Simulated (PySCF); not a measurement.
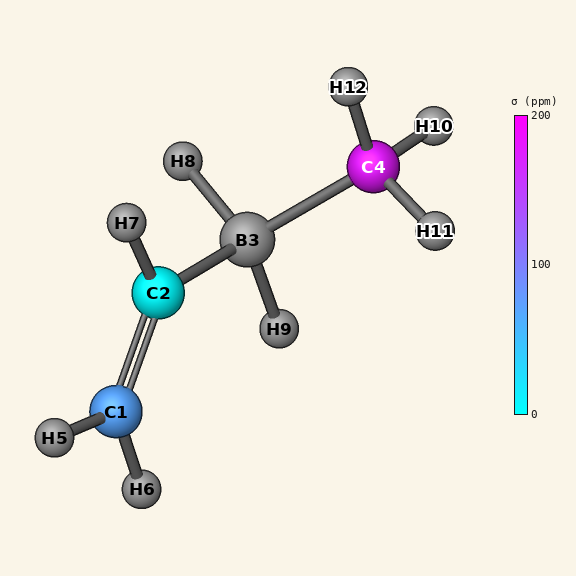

Atoms are coloured by their isotropic NMR shieldings (C only, the others grey). State: charge −1, singlet. The computed structure is the end point of a PBE0-D3(BJ)/def2-SVP optimisation. No frequency run is at hand to confirm it as a minimum. Properties computed with GIAO PBE0/pcSseg-1 NMR shielding, non-relativistic, IEF-PCM chloroform (PySCF 2.14.0).

Give the isotropic NMR shieldings of the C atoms atom by atom.

```json
{"atom": "C1", "σ (ppm)": "69.9"}
{"atom": "C2", "σ (ppm)": "3.0"}
{"atom": "C4", "σ (ppm)": "179.4"}
```

The PBE0/pcSseg-1 NMR shielding run behind this (12 atoms in its input) needed 23 s (wall time) on one thread (processor not recorded).
